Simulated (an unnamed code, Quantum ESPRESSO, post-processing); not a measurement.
# Gate doping of W2COS MXene, 1 layer, part 5 of 9

How rigid are the bands of W2COS MXene, 1 layer under field-effect doping?

Quantum ESPRESSO 7.5; plane-wave DFT, PBE, GBRV ultrasoft pseudopotentials; geometry by the unnamed code with PAW datasets.

So far. Step 7 (SCF with pw.x: charge -0.0338 e against a gate): The run needed 17 iterations to bring the estimated error under 1e-07 Ry. Step 8 (Valence density): The density integrates to 44.034 electrons, as the 44.03 of the input ask.

## 11. Ground state: charge 0.0338 e against a gate

g2.in reads:

```
&control
  prefix = 'g2'
  outdir = './out'
  pseudo_dir = './pseudo'
  calculation = 'scf'
  tprnfor = .true.
  tefield = .true.
  dipfield = .true.
  gate = .true.
/
&system
  ibrav = 0
  nat = 5
  ntyp = 4
  ecutwfc = 40
  ecutrho = 200
  occupations = 'smearing'
  smearing = 'fd'
  degauss = 0.004
  edir = 3
  emaxpos = 0.20032
  eopreg = 0.01
  eamp = 0.0
  zgate = 0.21232
  block = .true.
  block_1 = 0.139106
  block_2 = 0.285534
  block_height = 2.0
  tot_charge = 0.0338
  nbnd = 28
/
&electrons
  conv_thr = 1e-07
  mixing_beta = 0.4
  electron_maxstep = 120
  mixing_mode = 'local-TF'
  startingpot = 'file'
/
ATOMIC_SPECIES
  S   32.0600  s_pbe_v1.4.uspp.F.UPF
  W   183.8400  w_pbe_v1.2.uspp.F.UPF
  C   12.0110  c_pbe_v1.2.uspp.F.UPF
  O   15.9990  o_pbe_v1.2.uspp.F.UPF
CELL_PARAMETERS angstrom
  3.18072057609168 -0.00000000000000 0.00000000000000
  -1.59036028804584 2.75458482123527 0.00000000000000
  0.00000000000000 0.00000000000000 27.31723824040000
ATOMIC_POSITIONS crystal
  S   0.333333333333 0.666666666667 0.410308634172
  W   0.666666666667 0.333333333333 0.470740074614
  C   0.000000000000 0.000000000000 0.511661961076
  W   0.333333333333 0.666666666667 0.550775522765
  O   0.666666666667 0.333333333333 0.591263659373
K_POINTS automatic
  12 12 1 0 0 0
```

Command:

```bash
cp -r out/g1.save out/g2.save
OMP_NUM_THREADS=1 mpirun -n 4 pw.x -nk 4 -in g2.in > g2.out
```

What it wrote:

```text
[banner, memory and clock lines left out]
Program PWSCF v.7.5 starts
[...]
Message from routine setup:
[...]
number of electrons       =        43.97
     number of Kohn-Sham states=           28
     kinetic-energy cutoff     =      40.0000  Ry
     charge density cutoff     =     200.0000  Ry
[...]
number of k points=    19  Fermi-Dirac smearing, width (Ry)=  0.0040
[...]
Dense  grid:    77303 G-vectors     FFT dimensions: (  27,  27, 240)
[...]
The initial density is read from file :
[...]
negative rho (up, down):  1.360E-01 0.000E+00
[...]
Starting wfcs are   38 randomized atomic wfcs
[...]
negative rho (up, down):  1.375E-01 0.000E+00
[...]
estimated scf accuracy    <       3.49407422 Ry
[...]
negative rho (up, down):  1.396E-01 0.000E+00
[...]
estimated scf accuracy    <       0.97165246 Ry
[...]
negative rho (up, down):  1.420E-01 0.000E+00
[...]
estimated scf accuracy    <       0.08033034 Ry
[...]
negative rho (up, down):  1.422E-01 0.000E+00
[...]
estimated scf accuracy    <       0.01096015 Ry
[...]
negative rho (up, down):  1.418E-01 0.000E+00
[...]
estimated scf accuracy    <       0.00529165 Ry
[...]
negative rho (up, down):  1.413E-01 0.000E+00
[...]
estimated scf accuracy    <       0.00235605 Ry
[...]
negative rho (up, down):  1.382E-01 0.000E+00
[...]
estimated scf accuracy    <       0.00212644 Ry
[...]
negative rho (up, down):  1.368E-01 0.000E+00
[...]
estimated scf accuracy    <       0.00092794 Ry
[...]
negative rho (up, down):  1.345E-01 0.000E+00
[...]
estimated scf accuracy    <       0.00104247 Ry
[...]
negative rho (up, down):  1.351E-01 0.000E+00
[...]
estimated scf accuracy    <       0.00062784 Ry
[...]
negative rho (up, down):  1.356E-01 0.000E+00
[...]
estimated scf accuracy    <       0.00038491 Ry
[...]
negative rho (up, down):  1.363E-01 0.000E+00
[...]
estimated scf accuracy    <       0.00028632 Ry
[...]
negative rho (up, down):  1.364E-01 0.000E+00
[...]
estimated scf accuracy    <       0.00015445 Ry
[...]
negative rho (up, down):  1.366E-01 0.000E+00
[...]
estimated scf accuracy    <       0.00007686 Ry
[...]
negative rho (up, down):  1.365E-01 0.000E+00
[...]
estimated scf accuracy    <       0.00003212 Ry
[...]
negative rho (up, down):  1.364E-01 0.000E+00
[...]
estimated scf accuracy    <       0.00000659 Ry
[...]
negative rho (up, down):  1.363E-01 0.000E+00
[...]
estimated scf accuracy    <       0.00000270 Ry
[...]
negative rho (up, down):  1.363E-01 0.000E+00
[...]
estimated scf accuracy    <       0.00000151 Ry
[...]
negative rho (up, down):  1.362E-01 0.000E+00
[...]
estimated scf accuracy    <       0.00000074 Ry
[...]
negative rho (up, down):  1.363E-01 0.000E+00
[...]
Total length         51.1059 bohr
[...]
estimated scf accuracy    <       0.00000021 Ry
[...]
negative rho (up, down):  1.363E-01 0.000E+00
[...]
Computed dipole along edir(3) :
[...]
Dipole                0.2084 Ry au,          0.5296 Debye
        Dipole field          0.0016 Ry au,
        Potential amp.       -0.1657 Ry
        Total length         51.1059 bohr
[...]
the Fermi energy is    -0.1469 ev
!    total energy              =    -381.05879623 Ry
     estimated scf accuracy    <       0.00000003 Ry
     smearing contrib. (-TS)   =      -0.00080911 Ry
     internal energy E=F+TS    =    -381.05798712 Ry
[...]
one-electron contribution =   -4262.01639475 Ry
     hartree contribution      =    2127.26317857 Ry
     xc contribution           =    -101.85943034 Ry
     ewald contribution        =    1849.22837751 Ry
     electric field correction =       0.00033780 Ry
     gate field correction     =       6.32594408 Ry
     convergence has been achieved in  21 iterations
     negative rho (up, down):  1.363E-01 0.000E+00
[...]
Total force =     0.007339     Total SCF correction =     0.000481
[...]
```

This step gave:

| Item | Value |
| --- | --- |
| Fermi energy | -0.1469 eV |

## 12. Valence density

g2.rho.in reads:

```
&inputpp
  prefix = 'g2'
  outdir = './out'
  filplot = 'g2.rho.dat'
  plot_num = 0
/
```

Command:

```bash
OMP_NUM_THREADS=1 mpirun -n 4 pp.x -in g2.rho.in > g2.rho.out
```

This step gave:

```
electrons by integration : 43.97 e
```

## 13. Potential by pp.x

plot_num = 11 writes the bare and Hartree potential. It leaves out exchange and correlation, which fade slowly, so it flattens close to the surface.

g2.pot.in reads:

```
&inputpp
  prefix = 'g2'
  outdir = './out'
  filplot = 'g2.pot.dat'
  plot_num = 11
/
```

Command:

```bash
OMP_NUM_THREADS=1 mpirun -n 4 pp.x -in g2.pot.in > g2.pot.out
```

## 14. Band structure: charge 0.0338 e against a gate

g2.bands.in reads:

```
&control
  prefix = 'g2.bands'
  outdir = './out'
  pseudo_dir = './pseudo'
  calculation = 'bands'
  tefield = .true.
  dipfield = .true.
  gate = .true.
/
&system
  ibrav = 0
  nat = 5
  ntyp = 4
  ecutwfc = 40
  ecutrho = 200
  occupations = 'smearing'
  smearing = 'fd'
  degauss = 0.004
  edir = 3
  emaxpos = 0.20032
  eopreg = 0.01
  eamp = 0.0
  zgate = 0.21232
  block = .true.
  block_1 = 0.139106
  block_2 = 0.285534
  block_height = 2.0
  tot_charge = 0.0338
  nbnd = 28
/
&electrons
  conv_thr = 1e-07
  mixing_beta = 0.4
  electron_maxstep = 120
  mixing_mode = 'local-TF'
/
ATOMIC_SPECIES
  S   32.0600  s_pbe_v1.4.uspp.F.UPF
  W   183.8400  w_pbe_v1.2.uspp.F.UPF
  C   12.0110  c_pbe_v1.2.uspp.F.UPF
  O   15.9990  o_pbe_v1.2.uspp.F.UPF
CELL_PARAMETERS angstrom
  3.18072057609168 -0.00000000000000 0.00000000000000
  -1.59036028804584 2.75458482123527 0.00000000000000
  0.00000000000000 0.00000000000000 27.31723824040000
ATOMIC_POSITIONS crystal
  S   0.333333333333 0.666666666667 0.410308634172
  W   0.666666666667 0.333333333333 0.470740074614
  C   0.000000000000 0.000000000000 0.511661961076
  W   0.333333333333 0.666666666667 0.550775522765
  O   0.666666666667 0.333333333333 0.591263659373
K_POINTS crystal_b
4
  0.0000000000 0.0000000000 0.0000000000 14
  0.5000000000 0.0000000000 0.0000000000 14
  0.3333333333 0.3333333333 0.0000000000 14
  0.0000000000 0.0000000000 0.0000000000 1
```

Command:

```bash
cp -r out/g2.save out/g2.bands.save
cp out/g2.xml out/g2.bands.xml
OMP_NUM_THREADS=1 mpirun -n 4 pw.x -nk 4 -in g2.bands.in > g2.bands.out
```

What it wrote:

```text
[banner, memory and clock lines left out]
Program PWSCF v.7.5 starts
[citation notice left out]

[...]
Message from routine setup:
[...]
bravais-lattice index     =            0
     lattice parameter (alat)  =       6.0107  a.u.
     unit-cell volume          =    1615.1582 (a.u.)^3
     number of atoms/cell      =            5
     number of atomic types    =            4
     number of electrons       =        43.97
     number of Kohn-Sham states=           28
     kinetic-energy cutoff     =      40.0000  Ry
     charge density cutoff     =     200.0000  Ry
     Exchange-correlation= SLA  PW   PBE  PBE
                           (   1   4   3   4   0   0   0)

[...]
PseudoPot. # 1 for S  read from file:
     ./pseudo/s_pbe_v1.4.uspp.F.UPF
     Pseudo is Ultrasoft + core correction, Zval =  6.0
     Generated by new atomic code, or converted to UPF format
     Using radial grid of  907 points,  6 beta functions with:
                l(1) =   0
                l(2) =   0
                l(3) =   1
                l(4) =   1
                l(5) =   2
                l(6) =   2
     Q(r) pseudized with  8 coefficients,  rinner =    1.300   1.300   1.300
                                                       1.300   1.300

     PseudoPot. # 2 for W  read from file:
     ./pseudo/w_pbe_v1.2.uspp.F.UPF
     Pseudo is Ultrasoft + core correction, Zval = 14.0
     Generated by new atomic code, or converted to UPF format
     Using radial grid of  923 points,  8 beta functions with:
                l(1) =   0
                l(2) =   0
                l(3) =   0
                l(4) =   1
                l(5) =   1
                l(6) =   2
                l(7) =   2
                l(8) =   3
     Q(r) pseudized with  6 coefficients,  rinner =    1.350   1.350   1.350
                                                       1.350   1.350   1.350
                                                       1.350

     PseudoPot. # 3 for C  read from file:
     ./pseudo/c_pbe_v1.2.uspp.F.UPF
     Pseudo is Ultrasoft + core correction, Zval =  4.0
     Generated by new atomic code, or converted to UPF format
     Using radial grid of  721 points,  4 beta functions with:
                l(1) =   0
                l(2) =   0
                l(3) =   1
                l(4) =   1
     Q(r) pseudized with  8 coefficients,  rinner =    1.100   1.100   1.100

     PseudoPot. # 4 for O  read from file:
     ./pseudo/o_pbe_v1.2.uspp.F.UPF
     Pseudo is Ultrasoft + core correction, Zval =  6.0
     Generated by new atomic code, or converted to UPF format
     Using radial grid of  737 points,  5 beta functions with:
                l(1) =   0
                l(2) =   0
                l(3) =   1
                l(4) =   1
                l(5) =   2
     Q(r) pseudized with  8 coefficients,  rinner =    0.900   0.900   0.900
                                                       0.900   0.900

     atomic species   valence    mass     pseudopotential
     S                 6.00    32.06000     S ( 1.00)
     W                14.00   183.84000     W ( 1.00)
     C                 4.00    12.01100     C ( 1.00)
     O                 6.00    15.99900     O ( 1.00)

      6 Sym. Ops. (no inversion) found

                                    s                        frac. trans.

      isym =  1     identity

 cryst.   s( 1) = (     1          0          0      )
                  (     0          1          0      )
                  (     0          0          1      )

 cart.    s( 1) = (  1.0000000  0.0000000  0.0000000 )
                  (  0.0000000  1.0000000  0.0000000 )
                  (  0.0000000  0.0000000  1.0000000 )

      isym =  2     120 deg rotation - cryst. axis [0,0,1]

 cryst.   s( 2) = (     0          1          0      )
                  (    -1         -1          0      )
                  (     0          0          1      )

 cart.    s( 2) = ( -0.5000000 -0.8660254  0.0000000 )
                  (  0.8660254 -0.5000000  0.0000000 )
                  (  0.0000000  0.0000000  1.0000000 )

      isym =  3     120 deg rotation - cryst. axis [0,0,-1]

 cryst.   s( 3) = (    -1         -1          0      )
                  (     1          0          0      )
                  (     0          0          1      )

 cart.    s( 3) = ( -0.5000000  0.8660254  0.0000000 )
                  ( -0.8660254 -0.5000000  0.0000000 )
                  (  0.0000000  0.0000000  1.0000000 )

      isym =  4     inv. 180 deg rotation - cart. axis [1,0,0]

 cryst.   s( 4) = (    -1          0          0      )
                  (     1          1          0      )
                  (     0          0          1      )

 cart.    s( 4) = ( -1.0000000  0.0000000  0.0000000 )
                  (  0.0000000  1.0000000  0.0000000 )
                  (  0.0000000  0.0000000  1.0000000 )

      isym =  5     inv. 180 deg rotation - cryst. axis [0,1,0]

 cryst.   s( 5) = (     1          1          0      )
                  (     0         -1          0      )
                  (     0          0          1      )

 cart.    s( 5) = (  0.5000000  0.8660254  0.0000000 )
                  (  0.8660254 -0.5000000  0.0000000 )
                  (  0.0000000  0.0000000  1.0000000 )

      isym =  6     inv. 180 deg rotation - cryst. axis [1,1,0]

 cryst.   s( 6) = (     0         -1          0      )
                  (    -1          0          0      )
                  (     0          0          1      )

 cart.    s( 6) = (  0.5000000 -0.8660254  0.0000000 )
                  ( -0.8660254 -0.5000000  0.0000000 )
                  (  0.0000000  0.0000000  1.0000000 )

[...]
number of k points=    43  Fermi-Dirac smearing, width (Ry)=  0.0040
[...]
Dense  grid:    77303 G-vectors     FFT dimensions: (  27,  27, 240)

     Smooth grid:    55083 G-vectors     FFT dimensions: (  25,  25, 216)

     Adding charged plate to compensate the charge of the system - add_gatefield
     see PRB 89, 245406 (2014), works only for 2D systems perpendicular to z
                                i.e. 3rd lattice vector is (0,0,c)

        prefactor of the potential in [Ha a.u.]:     0.006788
               position of the gate within cell:     0.21232
         ion-gate + gate-gate contribution to the total energy:     6.325944
                         gate-gate contribution:     0.001974

        Adding potential to prevent charge spilling into region of the gate
        Potential is linearly increased and decreased within the first/last eopreg of block_size
        block_size =  0.14643 in units of unit cell length
        block_height =  2.00000 in Ry

     The potential is recalculated from file :
     ./out/g2.bands.save/charge-density

     negative rho (up, down):  1.363E-01 0.000E+00

     Adding external electric field

     Computed dipole along edir(3) :
        Elec. dipole         -3.4798 Ry au,         -8.8448 Debye
        Ion. dipole          -3.4782 Ry au,         -8.8407 Debye
        Dipole                0.2084 Ry au,          0.5296 Debye
        Dipole field          0.0016 Ry au,

        Potential amp.       -0.1657 Ry
        Total length         51.1059 bohr

     Starting wfcs are   38 randomized atomic wfcs

     Band Structure Calculation
     Davidson diagonalization with overlap

     Computing kpt #:     1  of    11 on this pool

     Computing kpt #:     2  of    11 on this pool

     Computing kpt #:     3  of    11 on this pool

     Computing kpt #:     4  of    11 on this pool

     Computing kpt #:     5  of    11 on this pool

     Computing kpt #:     6  of    11 on this pool

     Computing kpt #:     7  of    11 on this pool

     Computing kpt #:     8  of    11 on this pool

     Computing kpt #:     9  of    11 on this pool

     Computing kpt #:    10  of    11 on this pool

     Computing kpt #:    11  of    11 on this pool

     ethr =  2.27E-10,  avg # of iterations = 54.4

     End of band structure calculation

          k = 0.0000 0.0000 0.0000 (  6799 PWs)   bands (ev):

   -75.9052 -75.4126 -40.3016 -39.9528 -39.9528 -39.5750 -39.5144 -39.5144
   -19.5914 -15.3389 -13.3140  -8.6308  -7.2797  -7.2797  -4.7792  -4.5900
    -4.5900  -2.9554  -2.7230  -2.7230  -1.3679  -1.3679  -1.1487   0.5278
     0.5278   0.9900   2.0574   2.0574

          k = 0.0357 0.0206 0.0000 (  6791 PWs)   bands (ev):

   -75.9050 -75.4124 -40.3002 -39.9585 -39.9540 -39.5747 -39.5179 -39.5151
   -19.5830 -15.3179 -13.3162  -8.6063  -7.2874  -7.2634  -4.7714  -4.6535
    -4.5931  -2.9369  -2.7816  -2.7616  -1.5343  -1.3249  -0.9916   0.5420
     0.5495   1.0463   2.0128   2.0615

[...]
```

Read from the output:

| Property | Result |
| --- | --- |
| valence top, on the run's zero | 0.2689 eV |
| conduction bottom, on the run's zero | -1.149 eV |

Band numbers count within the set of bands kept for display. Electronic bands along the path, in eV, zero at the Fermi level; # counts the bands kept:

```csv
point,#8,#9,#10,#11,#12,#13,#14,#15
Γ,-2.58,-2.58,-1.22,-1.22,-1.00,0.67,0.67,1.14
M,-3.24,-2.78,-2.41,0.42,0.60,1.42,1.59,1.92
K,-4.43,-4.26,-0.86,-0.61,-0.31,1.44,1.94,2.31
Γ,-2.58,-2.58,-1.22,-1.22,-1.00,0.67,0.67,1.14
```

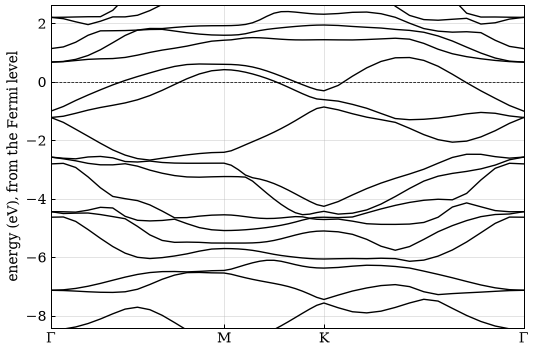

Electronic bands along the path.

By band count these two levels touch or overlap: there is no gap, and they are no band edges.

## 15. Induced charge

The planar mean oscillates, so the rows of the table below give means over windows of 1.25 Å about each position, cut where the curve ends. Its maxima inside the range that stand out by 2 % of the span (Å: e/Å³): 12.2: 6.5e-4, 13.3: 1.0e-4, 14.6: 1.5e-4, 16.2: 1.0e-4. Its minima: 10.2: -0.00261, 12.9: -7.8e-4, 13.9: -1.4e-4, 15.0: -2.0e-4.

The planar mean by z; means over each step:

```csv
z (Å),planar mean (e/Å³)
5.62,-2.0e-7
6.88,-6.3e-6
8.12,-9.2e-5
9.38,-0.00102
10.62,-0.00177
11.88,2.8e-5
13.12,-2.2e-4
14.38,6.6e-7
15.62,-1.7e-5
16.88,9.2e-6
18.12,-1.4e-6
19.38,-5.3e-8
```

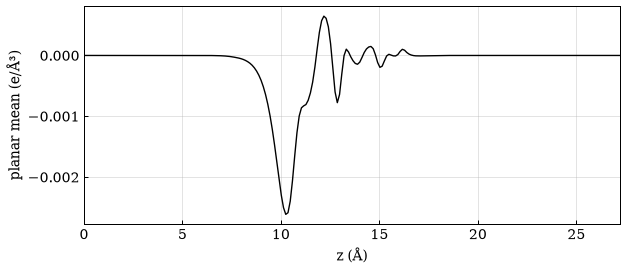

Planar mean, plotted against z.

Table of running integral, electrons below z by z:

| z (Å) | running integral, electrons below z (e/Å²) |
| --- | --- |
| 6 | -1.5e-7 |
| 8 | -3.0e-5 |
| 10 | -0.00152 |
| 12 | -0.00381 |
| 14 | -0.00389 |
| 16 | -0.00388 |
| 18 | -0.00386 |
| 20 | -0.00386 |
| 22 | -0.00386 |
| 24 | -0.00386 |
| 26 | -0.00386 |

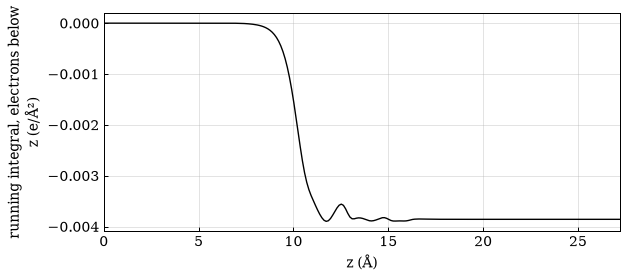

Running integral, electrons below z against z.

(Part 5 of 9 ends here.)

[Logs are printed without paths, hosts, clocks, repeated set-up lines and the standing remarks that a program may print on its own settings, such as how far it seeks lower states.]

[Hosts, paths, dates, database ids (printed as entryN), source tags and the programs' standing remarks are cut or masked in the printed files.]

[Maps of the electrostatic potential energy from the unnamed code leave out the sawtooth potential of an applied field or a dipole correction, so their vacuum need not be flat; planar profiles and work functions include it.]
